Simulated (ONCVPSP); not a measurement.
**Iron: generating and testing an ONCV potential**

Task: generate the file, and judge it by its errors in other configurations, its logarithmic derivatives, its ghosts and its cutoff.

Method: ONCVPSP 4.0.1, PBEsol, scalar-relativistic.

## Step 1: Settings

The settings as typed:

* element: iron (Fe, Z = 26)
* type: optimised norm-conserving Vanderbilt (ONCV)
* frozen core: [Ar]
* valence charge: 8
* reference configuration: 3d6 4s1 (charge +1)
* partial waves: 4s: rc 2.10 bohr, ncon 3, nbas 6, qcut 3.3 1/bohr, 2 projectors, debl 2.5 Ha; p scattering state at 0.13 Ha: rc 2.25 bohr, ncon 4, nbas 7, qcut 3.3 1/bohr, 2 projectors, debl 3.3 Ha; 3d: rc 1.80 bohr, ncon 4, nbas 9, qcut 8.4 1/bohr, 2 projectors, debl 2.1 Ha
* local potential: polynomial inside 1.35 bohr (lpopt 5, dvloc0 0 Ha)
* core correction: polynomial model core, fcfact 0.5

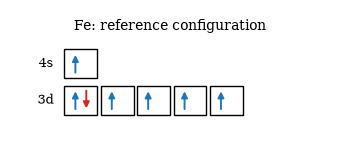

The outer shells as boxes. The arrows follow Hund's rule for the drawing; the calculation itself is spin-unpolarised.

The nodes and maxima of the atom's own shells, from an earlier all-electron run, set the scale for the radii.

All-electron outer shells of the reference configuration (PBEsol, scalar-relativistic, ld1.x):

| shell | level (eV) | outermost node (bohr) | outermost maximum (bohr) |
| --- | --- | --- | --- |
| 3p | -68.47 | 0.30 | 0.72 |
| 3d | -15.98 | – | 0.71 |
| 4s | -12.33 | 1.00 | 2.29 |
| 4p | -7.29 | 1.09 | 2.83 |

## Step 2: The generation run

Input file Fe.dat:

```
# ATOM AND REFERENCE CONFIGURATION
# atsym  z   nc   nv     iexc    psfile
  Fe 26.00    5    2  -116133      upf
#
#   n    l    f
    1    0    2.00
    2    0    2.00
    2    1    6.00
    3    0    2.00
    3    1    6.00
    3    2    6.00
    4    0    1.00
#
# PSEUDOPOTENTIAL AND OPTIMIZATION
# lmax
    2
#
#   l,   rc,      ep,       ncon, nbas, qcut
    0    2.10    0.00    3    6    3.30
    1    2.25    0.13    4    7    3.30
    2    1.80    0.00    4    9    8.40
#
# LOCAL POTENTIAL
# lloc, lpopt,  rc(5),   dvloc0
    4    5    1.35    0.00
#
# VANDERBILT-KLEINMAN-BYLANDER PROJECTORs
# l, nproj, debl
    0    2    2.50
    1    2    3.30
    2    2    2.10
#
# MODEL CORE CHARGE
# icmod, fcfact, rcfact
    1    0.50    0.00
#
# LOG DERIVATIVE ANALYSIS
# epsh1, epsh2, depsh
   -2.00    5.00    0.02
#
# OUTPUT GRID
# rlmax, drl
    6.00    0.01
#
# TEST CONFIGURATIONS
# ncnf
    4
# nvcnf
#   n    l    f
    2
    3    2    6.00
    4    0    2.00
#
    2
    3    2    6.00
    4    0    0.00
#
    2
    3    2    5.00
    4    0    0.00
#
    2
    3    2    6.00
    4    0    1.50
#
```

On the command line:

```
$ oncvpsp.x < Fe.dat > Fe.out
```

Output in Fe.out (without the consistency checks and plot data):

```text
ONCVPSP  (Optimized Norm-Conservinng Vanderbilt PSeudopotential)
scalar-relativistic version 4.0.1

#   n    l    f        energy (Ha)
    1    0    2.00    -2.5725570E+02
    2    0    2.00    -3.0400514E+01
    2    1    6.00    -2.5960079E+01
    3    0    2.00    -3.7593805E+00
    3    1    6.00    -2.5162023E+00
    3    2    6.00    -5.8740719E-01
    4    0    1.00    -4.5300999E-01

Reference configufation results
  iterations    26
  all-electron total energy (Ha)   -1.27094116D+03

Begin loop to  construct optimized pseudo wave functions
and semi-local pseudopoentials for all angular momenta

   Wellstate for l =  0  n =  6
     eigenvalue =   2.0470
     asymptotic potential =   2.5470
     half-point radius =  3.8221

Calculating optimized projector #   1

 for l=   0

    Fraction of norm inside rc  0.290678
    Optimizing pswf for qcut=   3.30 a_B^-1,  ecut=   5.44 Ha
    Residual kinetic energy error=  2.52D-04 Ha

    Energy error per electron        Cutoff
         Ha          eV             Ha
         0.01000     0.27211        2.98
         0.00100     0.02721        4.57
         0.00010     0.00272        8.42
         0.00001     0.00027       19.07

Calculating optimized projector #   2

 for l=   0

    Fraction of norm inside rc  0.114681
    Optimizing pswf for qcut=   3.30 a_B^-1,  ecut=   5.44 Ha
    Residual kinetic energy error=  1.53D-02 Ha

    Energy error per electron        Cutoff
         Ha          eV             Ha
         0.01000     0.27211        5.64
         0.00100     0.02721       10.04
         0.00010     0.00272       20.59
         0.00001     0.00027       32.67

WARNING wellstate: moderately localized bound state found for n= 4 l=  1
WARNING scattering state with energy  0.05000000
WARNING will be used for the first projector

   Wellstate for l =  1  n =  5
     eigenvalue =   0.0500
     asymptotic potential =   0.5500
     half-point radius =  9.1496

   Wellstate for l =  1  n =  7
     eigenvalue =   3.3500
     asymptotic potential =   3.8500
     half-point radius =  4.2775

Calculating optimized projector #   1

 for l=   1

    Fraction of norm inside rc  0.106891
    Optimizing pswf for qcut=   3.29 a_B^-1,  ecut=   5.42 Ha
    Residual kinetic energy error=  1.75D-04 Ha

    Energy error per electron        Cutoff
         Ha          eV             Ha
         0.01000     0.27211        1.13
         0.00100     0.02721        3.82
         0.00010     0.00272        5.92
         0.00001     0.00027       16.97

Calculating optimized projector #   2

 for l=   1

    Fraction of norm inside rc  0.104381
    Optimizing pswf for qcut=   3.29 a_B^-1,  ecut=   5.42 Ha
    Residual kinetic energy error=  6.18D-02 Ha

    Energy error per electron        Cutoff
         Ha          eV             Ha
         0.01000     0.27211        7.68
         0.00100     0.02721       15.09
         0.00010     0.00272       28.05
         0.00001     0.00027       36.55

   Wellstate for l =  2  n =  5
     eigenvalue =   1.5126
     asymptotic potential =   2.0126
     half-point radius =  3.6700

Calculating optimized projector #   1

 for l=   2

    Fraction of norm inside rc  0.872923
    Optimizing pswf for qcut=   8.40 a_B^-1,  ecut=  35.28 Ha
    Residual kinetic energy error=  1.35D-05 Ha

    Energy error per electron        Cutoff
         Ha          eV             Ha
         0.01000     0.27211       24.74
         0.00100     0.02721       29.08
         0.00010     0.00272       32.42
         0.00001     0.00027       38.59

Calculating optimized projector #   2

 for l=   2

    Fraction of norm inside rc  0.142509
    Optimizing pswf for qcut=   8.40 a_B^-1,  ecut=  35.28 Ha
    Residual kinetic energy error=  9.58D-05 Ha

    Energy error per electron        Cutoff
         Ha          eV             Ha
         0.01000     0.27211       25.70
         0.00100     0.02721       30.84
         0.00010     0.00272       35.43
         0.00001     0.00027      105.09

Construct Vanderbilt / Kleinmman-Bylander projectors

B matrix Hermiticity error, ll=   0
   1   2   -1.0772E-04

  Orthonormal projector coefficients  6.1795E+00  6.2493E-01

B matrix Hermiticity error, ll=   1
   1   2   -7.0745E-05

  Orthonormal projector coefficients  4.8588E+00  6.7331E-01

B matrix Hermiticity error, ll=   2
   1   2   -1.5591E-04

  Orthonormal projector coefficients -5.8412E+00 -2.0034E+00

Model core correction analysis
  based on d2Exc/dn_idn_j

d2excae - all-electron derivatives

   -2.587533D-02   -5.168113D-03
   -6.203214D-03   -7.339121D-03

d2excps - pseudofunction derivatives with no core correction

   -4.773786D-02   -6.491828D-03
   -7.824079D-03   -8.725220D-03

rms 2nd derivative error    1.100308E-02

Polynomial model core charge

d2excps - pseudofunction derivatives with core correction

   -3.209046D-02   -5.260459D-03
   -6.295499D-03   -7.362782D-03

rms 2nd derivative error    3.108276E-03

Pseudoatom total energy  -19.860871

Diagnostic tests using Vanderbilt-Kleinman-Bylander pseudopotentials
  1 or more projectors used as specified by nproj input data

   l    rcore       rmatch      e in        delta e   norm test  slope test

   0   2.1090130   2.1730472  -0.4530100   0.0000041   1.0000147   0.9998338
   0   2.1090130   2.1730472   2.0469900  -0.0000363   1.0001634   1.0001634

   1   2.2524598   2.3208493   0.0500000   0.0000026   1.0000444   1.0000444
   1   2.2524598   2.3208493   3.3500000   0.0000575   1.0002313   1.0002313

   2   1.8052267   1.8600373  -0.5874072  -0.0000018   1.0000888   1.0000968
   2   1.8052267   1.8600373   1.5125928   0.0000295   1.0001032   1.0001032

 Testing for bound ghosts
   n   l    E NL Schr. Eq   E Basis Diag.   E Cutoff

   1   0       -0.453006       -0.448591     28.00

   2   1       -0.268487       -0.256335     43.57

   3   2       -0.587409       -0.587092    136.18

 Testing for highly-localized positive-energy ghosts
       l    <radius>/rc     E Basis Diag.   E Cutoff

       0        0.494969        0.804733     28.00  WARNING - GHOST(+)

       1        0.989484        4.392714     43.57  WARNING - GHOST(+)

Test configuration 0

   n   l     f        eae           eps        diff
   1   0  2.0000 -257.25570167
   2   0  2.0000  -30.40051449
   2   1  6.0000  -25.96007877
   3   0  2.0000   -3.75938055
   3   1  6.0000   -2.51620227
   3   2  6.0000   -0.58740719   -0.58740896   -1.78D-06
   4   0  1.0000   -0.45300999   -0.45300590    4.09D-06

    Total energies and differences
      AE_ref= -1.27094116D+03  AE_tst= -1.27094116D+03  dif=  0.00D+00
      PS_ref= -1.98608706D+01  PS_tst= -1.98608706D+01  dif=  7.82D-14
      PSP excitation error= -7.82D-14

Test configuration 1

   n   l     f        eae           eps        diff
   1   0  2.0000 -256.93999139
   2   0  2.0000  -30.09185367
   2   1  6.0000  -25.65082166
   3   0  2.0000   -3.44584960
   3   1  6.0000   -2.20217663
   3   2  6.0000   -0.27670153   -0.27738452   -6.83D-04
   4   0  2.0000   -0.19517115   -0.19499785    1.73D-04

    Total energies and differences
      AE_ref= -1.27094116D+03  AE_tst= -1.27126255D+03  dif= -3.21D-01
      PS_ref= -1.98608706D+01  PS_tst= -2.01821653D+01  dif= -3.21D-01
      PSP excitation error= -9.56D-05

Test configuration 2

   n   l     f        eae           eps        diff
   1   0  2.0000 -257.62357978
   2   0  2.0000  -30.75760549
   2   1  6.0000  -26.31807394
   3   0  2.0000   -4.12224129
   3   1  6.0000   -2.87930493
   3   2  6.0000   -0.94389686   -0.94362725    2.70D-04

    Total energies and differences
      AE_ref= -1.27094116D+03  AE_tst= -1.27034890D+03  dif=  5.92D-01
      PS_ref= -1.98608706D+01  PS_tst= -1.92681849D+01  dif=  5.93D-01
      PSP excitation error= -4.25D-04

Test configuration 3

   n   l     f        eae           eps        diff
   1   0  2.0000 -258.33564413
   2   0  2.0000  -31.49281204
   2   1  6.0000  -27.05119419
   3   0  2.0000   -4.80932649
   3   1  6.0000   -3.55721742
   3   2  5.0000   -1.58674070   -1.58985178   -3.11D-03

    Total energies and differences
      AE_ref= -1.27094116D+03  AE_tst= -1.26909254D+03  dif=  1.85D+00
      PS_ref= -1.98608706D+01  PS_tst= -1.80101382D+01  dif=  1.85D+00
      PSP excitation error= -2.10D-03

Test configuration 4

   n   l     f        eae           eps        diff
   1   0  2.0000 -257.09052646
   2   0  2.0000  -30.23933178
   2   1  6.0000  -25.79855845
   3   0  2.0000   -3.59562685
   3   1  6.0000   -2.35221085
   3   2  6.0000   -0.42543556   -0.42577695   -3.41D-04
   4   0  1.5000   -0.32009245   -0.31994620    1.46D-04

    Total energies and differences
      AE_ref= -1.27094116D+03  AE_tst= -1.27113414D+03  dif= -1.93D-01
      PS_ref= -1.98608706D+01  PS_tst= -2.00538256D+01  dif= -1.93D-01
      PSP excitation error= -2.50D-05
```

Wall time 3.6 s (1 thread, shared host).

The projector energies used in the p channel were 0.050, 3.350 Ha; the program set a typed value aside.

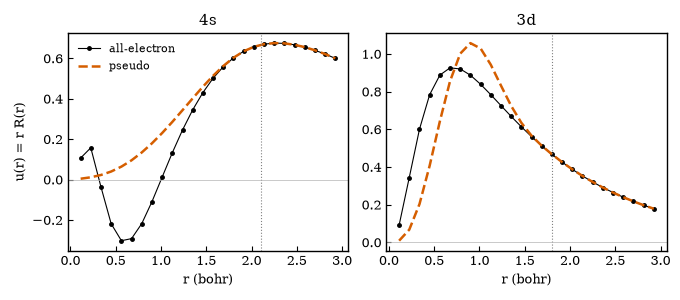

All-electron and pseudo partial waves (4s, 3d), with the matching radii dotted. The curves join 26 sampled radii, too few to resolve the innermost nodes.

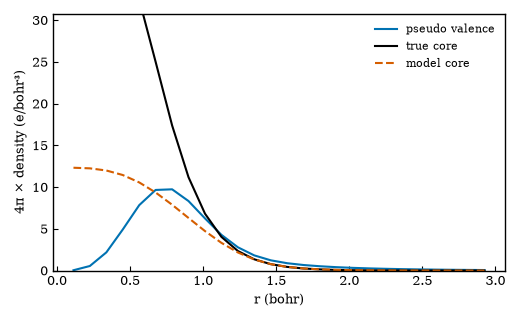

Valence density, true core and model core. The true core is left out near the nucleus, where the program caps it.

## Step 3: The configuration tests of the same run

The tests as a table, with energies relative to 3d6 4s1.

```csv
valence configuration,charge,ΔE all-electron (eV),error AE − PS (meV)
3d6 4s2,0,-8.745,-2.6
3d6 4s0,+2,16.116,-12
3d5 4s0,+3,50.304,-57
3d6 4s1.5,+0.5,-5.251,-0.7
```

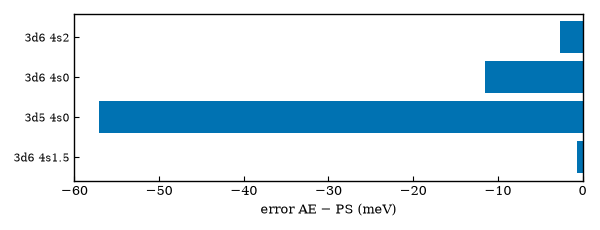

Error of the potential in each test configuration.

## Step 4: Scattering by logarithmic derivatives

Taken from the files of the generation run. The phase is arctan(r·R′/R) of the radial function R, unwrapped, with energies in Ha. A pole is an energy at which the radial function vanishes at the test radius. The pseudo phase is shifted by a multiple of π to meet the all-electron one at the reference energy. Levels narrower than the energy grid can be missing from the poles. The last column is the largest difference on the grid between −0.5 and +0.5 Ha.

| channel | radius (bohr) | reference (Ha) | poles AE | poles PS | window around the reference with phases within 0.05 rad (Ha) | largest difference near zero (rad) |
| --- | --- | --- | --- | --- | --- | --- |
| s | 2.13 | -0.45 | 1.47 | 0.80, 1.48 | below 0.8 | 0.003 |
| p | 2.28 | 0.05 | 1.61 | 1.58, 4.61 | below 3.7 | 0.010 |
| d | 1.83 | -0.59 | -0.29, 4.54 | -0.29, 4.67 | the whole range | 0.001 |

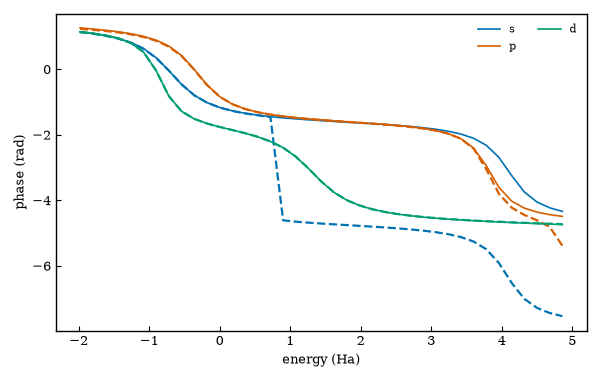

All-electron (solid) and pseudo (dashed) phases against energy.

## Step 5: Plane-wave cutoff and ghosts

Read off the output, the cutoffs (Ha) at which the residual kinetic energy of the hardest occupied pseudo-wave falls to 1 and 0.1 mHa per electron: 29 Ha and 32 Ha.

The program's own ghost test: no bound ghost flagged; GHOST(+) flagged for s at 21.9 eV, p at 119.5 eV.

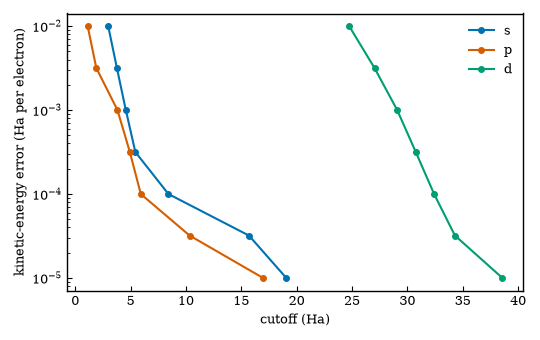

Convergence profile of the first projector's wave in each channel.

## Step 6: What came out

| quantity | value |
| --- | --- |
| cutoffs for 1 and 0.1 mHa per electron, occupied waves | 29 Ha and 32 Ha |
| bound ghosts | none found |
| GHOST(+) flags | s at 22 eV, p at 120 eV |
| largest test error (AE − PS) | -57 meV, for 3d5 4s0 |
| largest phase difference near zero energy, channels read | 0.010 rad |
| rms error of d²Exc/dn², without and with the model core | 11.00 and 3.11 mHa |
| projector energies reset by the program | p: 0.050, 3.350 Ha |

What this shows: The worst unpolarised test, 3d5 4s0, is off by 57 meV on 50.3 eV; by total energies transferability rates as fair. That test lies far up in energy; among those under 40 eV, nearer to bonding, the largest error is 12 meV. The potential is of middling hardness: the looser tolerance needs 29 Ha. At the looser tolerance the 3d wave is the slowest; 4s needs 5 Ha. No bound ghost shows below the valence levels. Near zero energy the phases of the channels with partial waves agree within 0.010 rad. The pseudo curves have a pole with no partner nearby in the atom's: s at 0.80 Ha. At positive energy that is a spurious or a displaced resonance. The program also flags highly localised states, GHOST(+) (s, p).
